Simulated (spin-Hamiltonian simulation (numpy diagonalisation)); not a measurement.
# Angular dependence of the EPR lines of an aluminium centre

Each point is a computed resonance of a spin-1/2 centre with an aluminium nucleus at 94 GHz for one direction of the field in the zx plane; larger points absorb more strongly. Spin S = 1/2; g = 2.0090; A⊥(²⁷Al) = 95.2 MHz and A∥(²⁷Al) = 111 MHz.

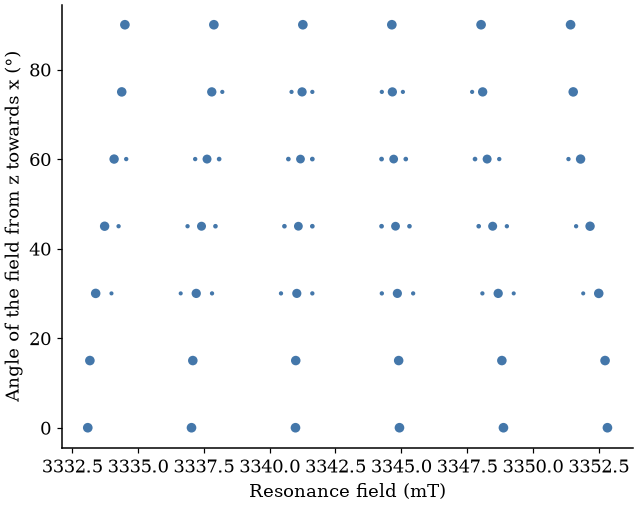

The ²⁷Al nucleus, with spin 5/2, splits the resonance into six; weaker points in between are transitions in which the nuclear spin turns as well. With the field along z the lines run from 3333.1 to 3352.8 mT, so |A| = g μ_B ΔB/h = 111 MHz for a mean step of 3.95 mT. With the field along x the lines run from 3334.5 to 3351.4 mT, so |A| = g μ_B ΔB/h = 95.2 MHz for a mean step of 3.39 mT.
